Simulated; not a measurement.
# Mg2CuPtC6N6: one candidate of a structure search

The task: take a trial cell of Mg2CuPtC6N6 to zero force and stress.

Computed with an electronic-structure code (DFT PBE, scalar-relativistic, plane waves, PAW, unless a step's input says otherwise).

3 further runs of the same task are left out: 2 that didn't finish, 1 set aside as unsound or not needed.

## 1. Starting point

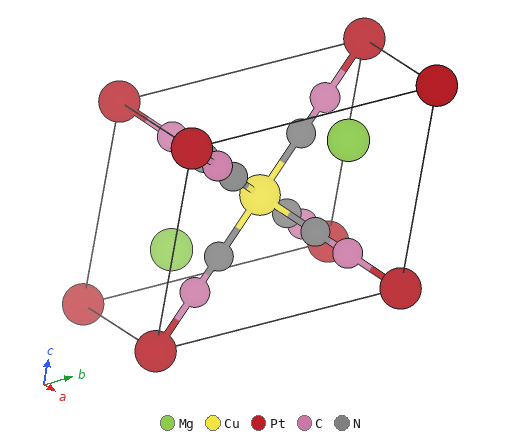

Start, viewed slightly off an axis; magnesium green, copper yellow, platinum red, carbon pink, nitrogen grey. Atoms on the faces are drawn again on the opposite ones.

As a file:

```cif
data_structure
_symmetry_space_group_name_H-M 'P 1'
_symmetry_Int_Tables_number 1
_cell_length_a 7.2047
_cell_length_b 7.2047
_cell_length_c 7.2047
_cell_angle_alpha 60.000
_cell_angle_beta 60.000
_cell_angle_gamma 60.000
_cell_volume 264.44
loop_
_atom_site_label
_atom_site_type_symbol
_atom_site_fract_x
_atom_site_fract_y
_atom_site_fract_z
_atom_site_occupancy
Mg1 Mg 0.25000 0.25000 0.25000 1
Mg2 Mg 0.75000 0.75000 0.75000 1
Cu1 Cu 0.50000 0.50000 0.50000 1
Pt1 Pt 0.00000 0.00000 0.00000 1
C1 C 0.81186 0.18814 0.18814 1
C2 C 0.18814 0.81186 0.18814 1
C3 C 0.18814 0.18814 0.81186 1
C4 C 0.18814 0.81186 0.81186 1
C5 C 0.81186 0.18814 0.81186 1
C6 C 0.81186 0.81186 0.18814 1
N1 N 0.69703 0.30297 0.30297 1
N2 N 0.30297 0.69703 0.30297 1
N3 N 0.30297 0.30297 0.69703 1
N4 N 0.30297 0.69703 0.69703 1
N5 N 0.69703 0.30297 0.69703 1
N6 N 0.69703 0.69703 0.30297 1
```

The cell is invented: cyanide-bridged rock-salt net of two metals, 2 guest cations a cell (Fm-3m, No. 225). The dimensions are guesses.

## 2. Probe: one point on a coarse mesh

Input file input.yaml:

```yaml
crystal:
  lattice:
    - [0.0, 5.0945, 5.0945]
    - [5.0945, 0.0, 5.0945]
    - [5.0945, 5.0945, 0.0]
  atoms:
    - { symbol: Mg, position: [0.25, 0.25, 0.25] }
    - { symbol: Mg, position: [0.75, 0.75, 0.75] }
    - { symbol: Cu, position: [0.5, 0.5, 0.5], spin: 1.0 }
    - { symbol: Pt, position: [0.0, 0.0, 0.0] }
    - { symbol: C, position: [0.81185592, 0.18814408, 0.18814408] }
    - { symbol: C, position: [0.18814408, 0.81185592, 0.18814408] }
    - { symbol: C, position: [0.18814408, 0.18814408, 0.81185592] }
    - { symbol: C, position: [0.18814408, 0.81185592, 0.81185592] }
    - { symbol: C, position: [0.81185592, 0.18814408, 0.81185592] }
    - { symbol: C, position: [0.81185592, 0.81185592, 0.18814408] }
    - { symbol: "N", position: [0.6970262, 0.3029738, 0.3029738] }
    - { symbol: "N", position: [0.3029738, 0.6970262, 0.3029738] }
    - { symbol: "N", position: [0.3029738, 0.3029738, 0.6970262] }
    - { symbol: "N", position: [0.3029738, 0.6970262, 0.6970262] }
    - { symbol: "N", position: [0.6970262, 0.3029738, 0.6970262] }
    - { symbol: "N", position: [0.6970262, 0.6970262, 0.3029738] }
basis:
  ecutwfc: 420
kpoints:
  mp_grid: { grid: [4, 4, 4] }
hamiltonian:
  xc: pbe
scf:
  occupations: { method: gaussian, width: 0.1 }
  lower_state_search: "off"
output:
  forces: true
  stress: true
  eigenvalues: true
  populations: true
magnetization:
  spin_polarized: true
```

Command:

```sh
> dft run input.yaml --threads 1 --pin off --max-ram 2560MiB --backend cpu --events-out ev --progress --plain --runs-dir out
```

What it wrote (excerpt; [...] marks lines left out):

```text
Warning: RAYON_NUM_THREADS=1 ignored (pool sized by the plan → 1); use --threads N
[...]
Pseudopotentials: kind: paw
Pseudopotential: Mg, paw, valence charge 10, recommended cutoff 420 eV (normal), Mg.paw
Pseudopotential: Cu, paw, valence charge 19, recommended cutoff 420 eV (normal), Cu.paw
Pseudopotential: Pt, paw, valence charge 18, recommended cutoff 420 eV (normal), Pt.paw
Pseudopotential: C, paw, valence charge 4, recommended cutoff 420 eV (normal), C.paw
Pseudopotential: N, paw, valence charge 5, recommended cutoff 420 eV (normal), N.paw
Functional definition: PBE
[...]
Crystal: 16 atoms, lattice volume = 264.445 Å³
Basis set: ecut = 420 eV, 5065 PW (Γ), exchange–correlation on 100×100×100 points (8 copies of the dense FFT grid, shifted against one another)
Bands: 72, of which v1, the nominal top of the filled ones, is band 56 counted from 1 (55 counted from 0)
Symmetry: 48 space group operations
Space group: Fm-3m (ITA 225), of the structure as read, at distance tolerance 6.4e-5 Å
Magnetic group: BNS 225.116 (UNI 1618), of the structure as read, at distance tolerance 6.4e-5 Å
k-points: 8 of 64
[...]
Starting moments: Σ|m| = 1 μB on 1 of 16 sites
[...]
SCF iter   1: F=—  HF=-26807.057368 eV  |F-HF|=—  |Δ(HF+E_count)|=         —  Δρ=7.94e-2 (↑6.25e-2 ↓7.94e-2)  dr2=5.96e1  dr2_m=1.96e0  M=0.012 μB ∫|m|=0.123 μB  β_m=0.30  ethr=3.10e-3  ⟨swp⟩=6.0  Hψ=4614  notcnv=0
[...]
Spin contamination: 0.0015 ħ² per cell (⟨S²⟩ above its minimum at these occupations)
[...]
Free energy (F): -26794.552375 eV
[...]
E sigma→0 (E₀):  -26794.529336 eV
Entropy (-TS):   -0.046078 eV (-2.880 meV/atom)
Fermi energy:    4.928673 eV
[...]
--- Forces (eV/Å), atoms counted from 1 ---
  atom   1  Mg    -0.00000000     0.00000000    -0.00000000
  atom   2  Mg    -0.00000000     0.00000000     0.00000000
  atom   3  Cu     0.00000000    -0.00000000     0.00000000
  atom   4  Pt    -0.00000000    -0.00000000     0.00000000
  atom   5  C      3.12852517     0.00000000    -0.00000000
  atom   6  C     -0.00000000     3.12852517    -0.00000000
  atom   7  C     -0.00000000     0.00000000     3.12852517
  atom   8  C     -3.12852517    -0.00000000    -0.00000000
[...]
--- Stress (GPa, compression-positive) ---
       10.751473      -0.000000      -0.000000
        0.000000      10.751473       0.000000
        0.000000      -0.000000      10.751473
  P = ⅓ Tr σ = 10.7515 GPa (107.515 kbar)
--- Band table (eV; the first three rows and the last of 16) ---
[...]
--- Löwdin populations: 16 sites ---
  site symbol       q [e]    m [muB]
     0     Mg      9.6195     0.3345
     1     Mg      9.6195     0.3345
     2     Cu     17.9875     0.2218
     3     Pt     16.7288    -0.0029
     4      C      4.1324    -0.0061
     5      C      4.1324    -0.0061
     6      C      4.1324    -0.0061
     7      C      4.1324    -0.0061
     8      C      4.1324    -0.0061
     9      C      4.1324    -0.0061
    10      N      5.2523     0.0231
    11      N      5.2523     0.0231
    12      N      5.2523     0.0231
    13      N      5.2523     0.0231
    14      N      5.2523     0.0231
    15      N      5.2523     0.0231
  spilling = 0.006638 (of n_electrons = 111.000000)
```

Wall time 48 s (1 thread of Intel Xeon Platinum 8259CL at 2.50GHz (Skylake/Cascade Lake), shared host); peak memory 0.79 GiB.

By site:

```
atom  moment in the atom's sphere (μB)  Löwdin electrons
 Mg1                              0.23              9.62
 Mg2                              0.23              9.62
 Cu3                              0.24             17.99
 Pt4                              0.00             16.73
  C5                              0.00              4.13
  C6                              0.00              4.13
  C7                              0.00              4.13
  C8                              0.00              4.13
  C9                              0.00              4.13
 C10                              0.00              4.13
 N11                              0.01              5.25
 N12                              0.01              5.25
 N13                              0.01              5.25
 N14                              0.01              5.25
 N15                              0.01              5.25
 N16                              0.01              5.25
```

The Löwdin counts miss 0.74 of the 111 electrons, which the atomic orbitals do not span, so they are no charges.

The probe gives pressure 10.8 GPa, largest force 3.13 eV/Å, gap on this mesh none (metal). A cheap, loose relaxation comes first.

(Part 1 of 2 ends here.)
